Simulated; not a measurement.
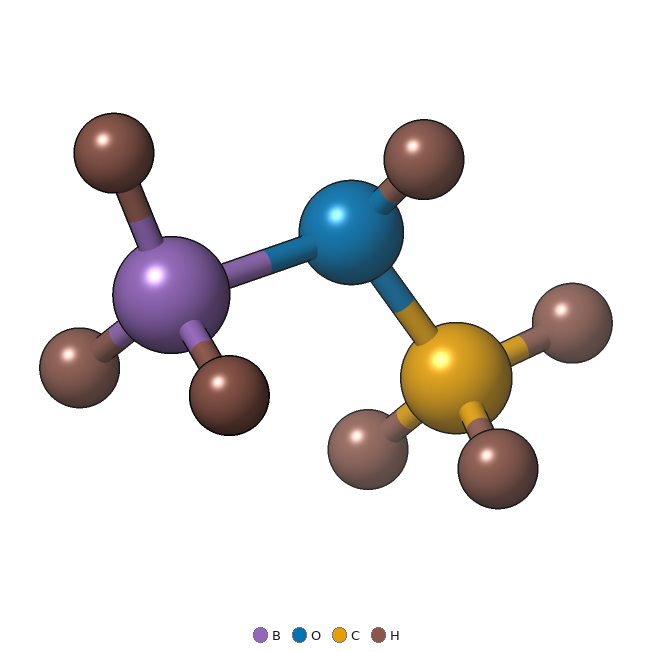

Rendered structure (ball-and-stick style).

The computed structure is the end point of a PBE0-D4/def2-TZVP optimisation.

What does the picture show?

Formula CH7BO. As SMILES it reads `[BH3-][OH+]C`. It has no ring. Among its groups: B–H bond. This geometry has C1 symmetry. Coordination: 1 B tetrahedral; 1 O trigonal pyramidal; 1 C tetrahedral.

More results for the same structure follow; atom numbers are the same in all pictures, views and colours differ.

### Geometry

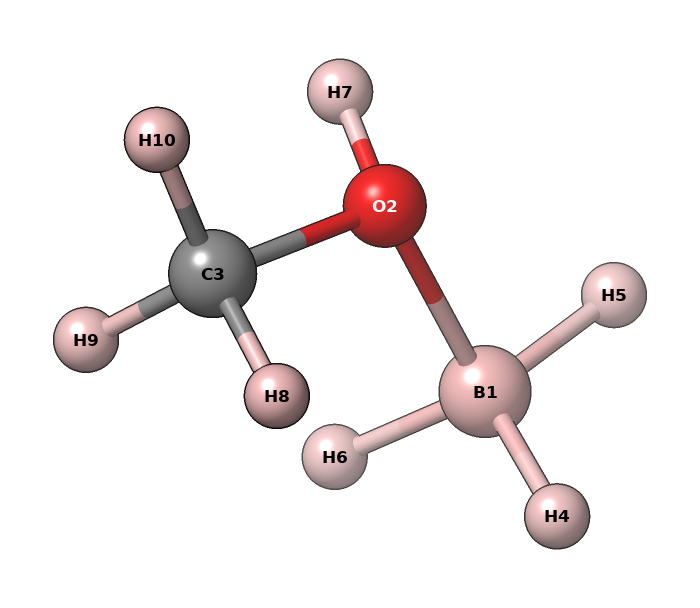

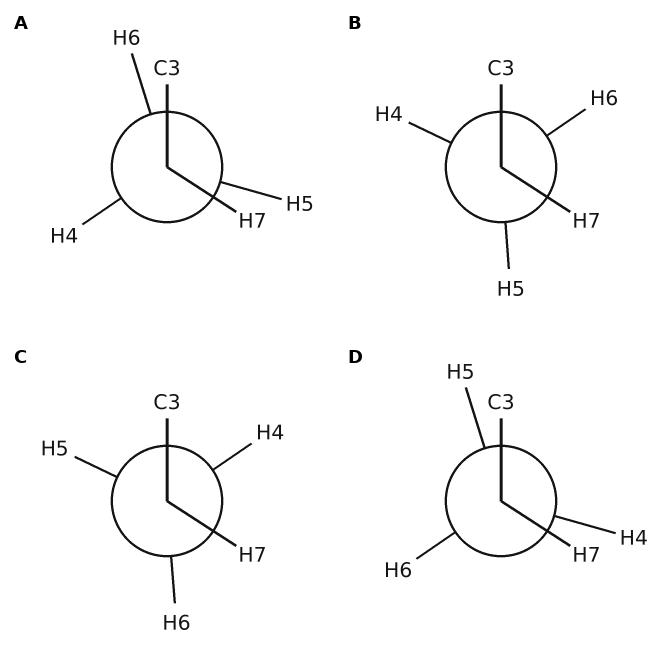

Atoms fade into the background with distance from the viewer. Bonds that would overlap in a projection are set slightly apart.

> Which Newman projection shows the view along O2–B1, with O2 in front?

B. The torsion angle C3–O2–B1–H4 is −64°, synclinal (gauche).

### Vibrations

Harmonic vibrations computed with RKS PBE0-D4/def2-TZVP at a stationary point of the same level.

> List the wavenumbers.

24 modes: 142, 201, 290, 552, 634, 908, 951, 1045, 1136, 1168, 1179, 1188, 1199, 1369, 1465, 1480, 1500, 2453, 2523, 2556, 3068, 3156, 3191, 3840 cm⁻¹.

### Charges

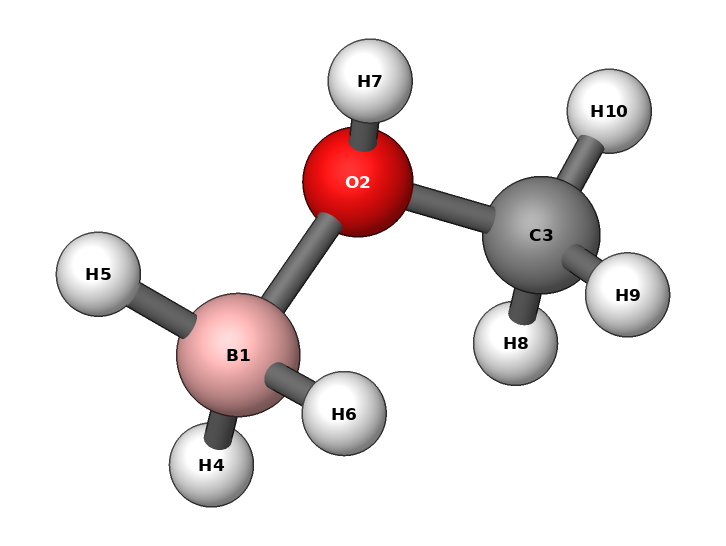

The questions are on Mulliken charges. Method: RKS ωB97M-V/def2-TZVPP.

> Which atom carries the highest charge (most positive or least negative)?

H7 (0.20 e).

> And the lowest?

B1 (−0.46 e).

List the Mulliken charges.

```json
{"atom": "B1", "value (e)": "−0.46"}
{"atom": "O2", "value (e)": "−0.08"}
{"atom": "C3", "value (e)": "−0.19"}
{"atom": "H4", "value (e)": "0.02"}
{"atom": "H5", "value (e)": "0.04"}
{"atom": "H6", "value (e)": "0.03"}
{"atom": "H7", "value (e)": "0.20"}
{"atom": "H8", "value (e)": "0.15"}
{"atom": "H9", "value (e)": "0.15"}
{"atom": "H10", "value (e)": "0.14"}
```

### Levels of theory compared

Program: an electronic-structure code.

Compare dipole (D), vertical IP (eV) at these levels: B3LYP-D4/def2-TZVPP; PBE-D4/def2-TZVPP; r2SCAN-D4/def2-TZVPP; ωB97M-V/def2-TZVPP.

```tsv
level	dipole (D)	vertical IP (eV)
B3LYP-D4/def2-TZVPP	4.73	10.60
PBE-D4/def2-TZVPP	4.69	10.25
r2SCAN-D4/def2-TZVPP	4.74	10.36
ωB97M-V/def2-TZVPP	4.77	10.71
```

Mulliken values depend strongly on the basis set and can even reverse the polarity of a bond.

Time and hardware: 10 timed runs behind this (inputs of 10 atoms) needed 1.2 to 47 s of wall time each (median 4.6 s), on 4 threads of Arm Neoverse V1. Of these: PBE-D4/def2-TZVPP single point, 1.2 s; r2SCAN-D4/def2-TZVPP single point, 2.4 s; B3LYP-D4/def2-TZVPP, 4.3 s; wB97M-V/def2-TZVPP single point, 5 s; PBE0-D4/def2-TZVP relaxation, 8.5 s; PBE0-D4/def2-TZVP vibrational analysis, 47 s. Launch command: `dft run in.yaml --threads 4 --pin off --events-out ev --progress --plain --max-ram 10444MiB`. This isn't a like-for-like benchmark. The hosts were shared, so the times are rough. The program was a development build.
